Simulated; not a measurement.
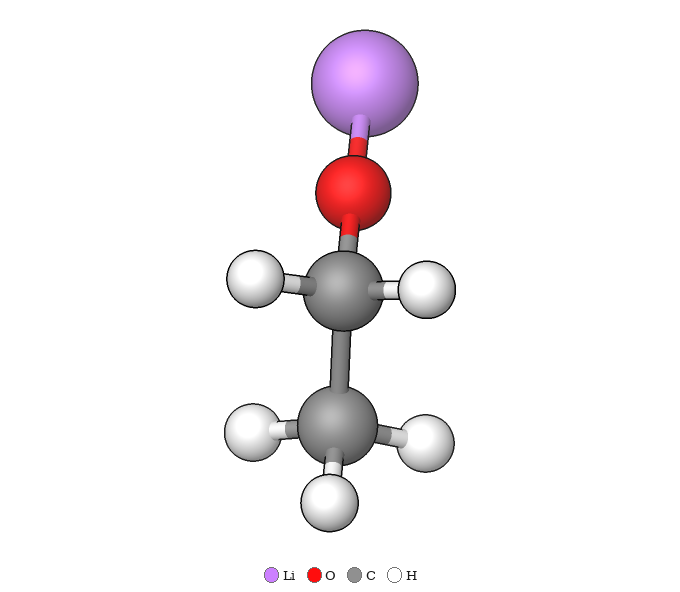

The computed structure is the end point of a PBE0-D4/def2-TZVP optimisation. No frequency run is at hand to confirm it as a minimum.

Question: Which formula does it have?

Answer: C2H5LiO, 9 atoms: 2 carbon, 5 hydrogen, 1 lithium and 1 oxygen.

Question: Give the symmetry (Schoenflies symbol).

Answer: Cs.

Question: Count the bonded pairs by element.

Answer: 5 C–H, 1 Li–O, 1 C–O, 1 C–C. Sticks follow a distance rule.

Question: How many sets of symmetry-equivalent atoms are there?

Answer: 7: 1 Li, 1 O, 1 C, 1 C, 2 H, 2 H, 1 H.

More results for the same structure follow; atom numbers are the same in all pictures, views and colours differ.

**Geometry**

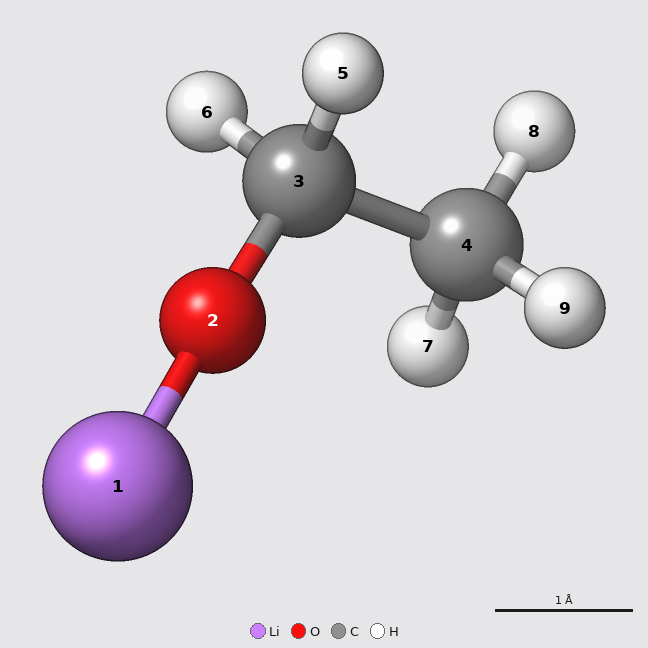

Numbered structure. No frequency run is at hand to confirm it as a minimum.

Give the bond lengths.

```tsv
bond	length (Å)
Li1–O2	1.579
O2–C3	1.367
C3–C4	1.522
C3–H5	1.107
C3–H6	1.107
C4–H7	1.094
C4–H8	1.095
C4–H9	1.094
```

**Charges**

The questions are on Mulliken charges. No frequency run is at hand to confirm it as a minimum. Properties computed with RKS PBE0-D4/def2-TZVP.

Give the Mulliken charges atom by atom.

```
atom  value (e)
 Li1       0.72
  O2      −0.83
  C3       0.06
  C4      −0.32
  H5       0.05
  H6       0.05
  H7       0.09
  H8       0.09
  H9       0.09
```

**Electronic properties**

No frequency run is at hand to confirm it as a minimum. Level of theory: RKS PBE0-D4/def2-TZVPP.

Predict the main results.

- HOMO energy (Kohn–Sham orbital): −5.68 eV
- LUMO energy (Kohn–Sham orbital): −0.97 eV
- HOMO–LUMO gap: 4.71 eV
- dispersion correction: −10.0 kJ/mol

**Dipole moment**

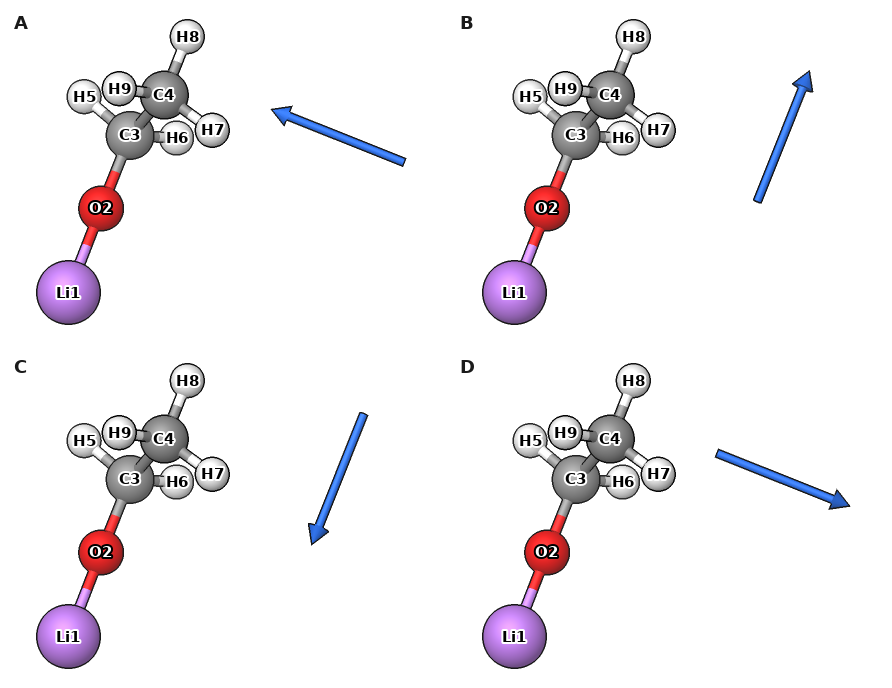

The same molecule four times, each with an arrow. No frequency run is at hand to confirm it as a minimum. Level of theory: RKS PBE0-D4/def2-TZVP.

Question: Which arrow points along the dipole moment, from the negative to the positive end?

Answer: C. The dipole moment is 5.31 D; it points from the side of H8 to the side of Li1 (the outermost atoms at the two ends).

Mulliken values depend strongly on the basis set and can even reverse the polarity of a bond.

Wall time of the runs with 9 atoms in the input: PBE0-D4/def2-TZVPP, 2.6 s; PBE0-D4/def2-TZVP, 15 s. They ran on 2 threads of Arm Neoverse V1. Launch command: `dft run in.yaml --threads 2 --pin off --events-out ev --progress --plain --max-ram 4352MiB`. This isn't a like-for-like benchmark. The hosts were shared, so the times are rough. The program was a development build.
